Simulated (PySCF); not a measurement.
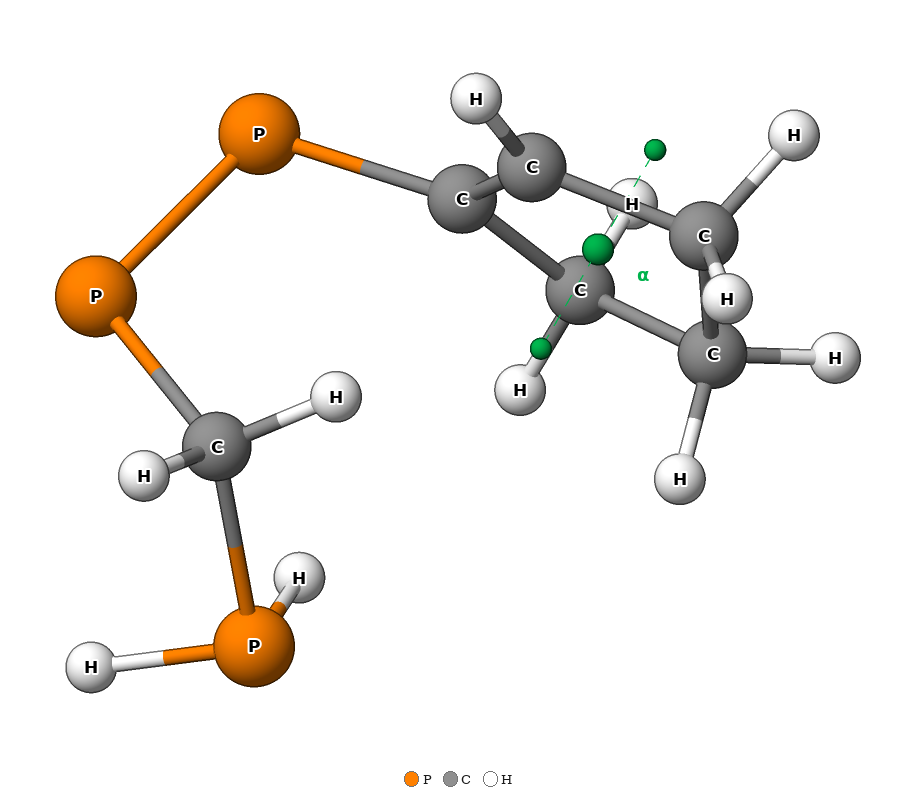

The small points mark where nucleus-independent chemical shifts (NICS) were computed: at the centre of each lettered ring and 1 Å above and below it. The computed structure is the end point of a GFN2-xTB optimisation. No frequency run is at hand to confirm it as a minimum. Properties computed with GIAO PBE0/pcSseg-1 NMR shielding, non-relativistic, gas phase (PySCF 2.14.0).

Give NICS(0), NICS(1) and the out-of-plane component NICS(1)zz for each ring (means of the two sides).

```json
{"ring": "α", "members": "C5", "NICS(0)": "−1.9", "NICS(1)": "−2.8", "NICS(1)zz": "−4.5"}
```

Values in ppm.

> What do the values say about the ring currents?

Ring α: weak, as in a non-aromatic ring. NICS is one index among several.

The geometry is semi-empirical. Around P such bond lengths and angles can be off by a tenth of an ångström or more and by several degrees, and values that hang on the shape move with them.

The PBE0/pcSseg-1 NMR shielding run behind this (20 atoms in its input) took 2.4 min (wall time) on one thread (processor not recorded).
